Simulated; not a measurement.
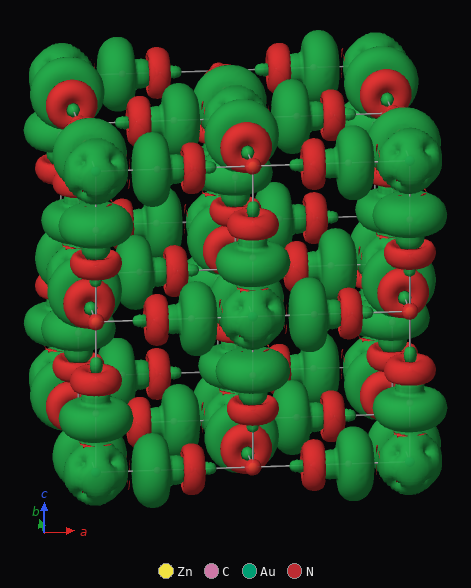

ZnAuC6N6. Isosurfaces of the spin density at +0.003 (green) and −0.003 e/Å³ (red), seen at an oblique angle. Sticks mark near contacts.

Space group Fm-3m; a structure generated by program, which may or may not match a known phase; spin-polarised.

Level of theory: DFT PBE, scalar-relativistic, plane waves, PAW.

Core electrons are frozen (PAW), and the valence fields are smoothed inside the atomic spheres.

ZnAuC6N6, 56 atoms, a = 10.86 Å, b = 10.86 Å, c = 10.86 Å, α = 90.00°, β = 90.00°, γ = 90.00°.

Q: Where is the spin, and how is it ordered?

A: The largest spin moments sit on Au: +0.4 μB (×4) in one cell of 56 atoms: parallel main moments, as they must be, since the calculation's own cell holds one magnetic site. The cell of the calculation (14 atoms) carries 1.0 μB of net spin moment.

Timing: the PBE cell relaxation behind this (14 atoms in its input) took 1.8 min (wall time) on one thread of Intel Xeon 6975P-C (Granite Rapids), with a peak memory of 0.95 GiB. The host was shared, so the time is rough. The program was a development build.
